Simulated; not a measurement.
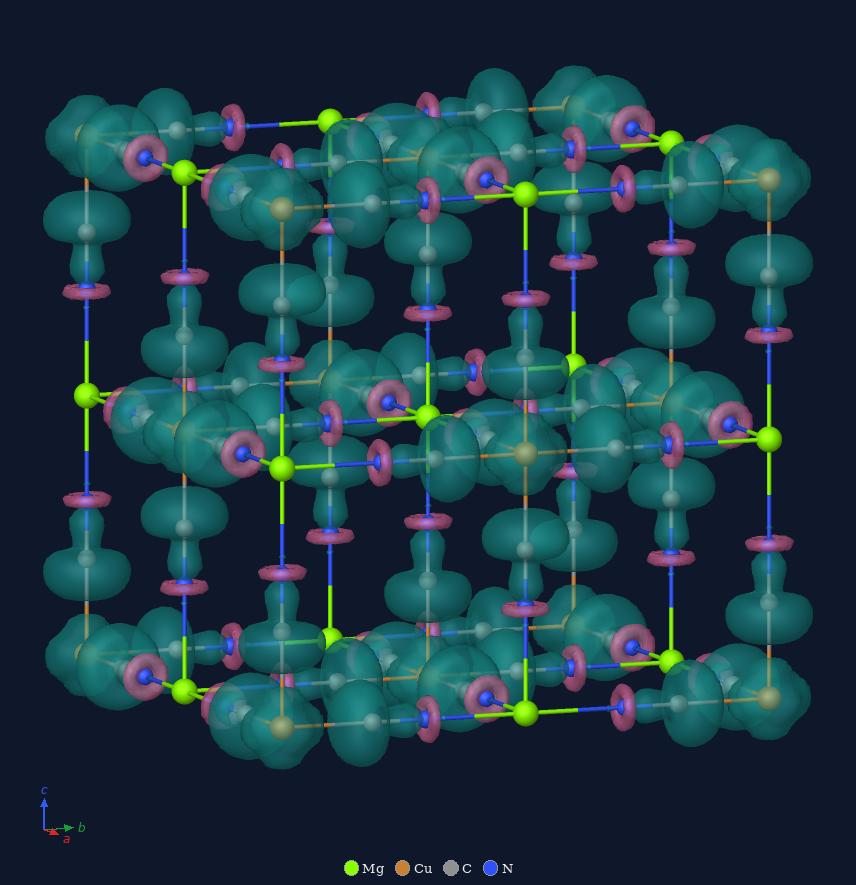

Figure 1: MgCuC₆N₆. Isosurfaces of the spin density at +0.015 (teal) and −0.015 e/Å³ (pink), seen slightly off an axis. Sticks mark near contacts.

Space group Fm-3m; a structure generated by program, which may or may not match a known phase; spin-polarised.

These are results of an electronic-structure code, DFT PBE, scalar-relativistic, plane waves, PAW, not measurements.

> Which atoms carry the moments, and with what signs?

The largest spin moments sit on Cu: +0.4 μB (×4) in one cell of 56 atoms: parallel main moments, as they must be, since the calculation's own cell holds one magnetic site. The cell of the calculation (14 atoms) carries 1.0 μB of net spin moment.

The PBE cell relaxation behind this (14 atoms in its input) needed 70 s of wall time on one thread of Intel Xeon 6975P-C (Granite Rapids), with a peak memory of 0.89 GiB. The host was shared with other jobs. The program was a development build.
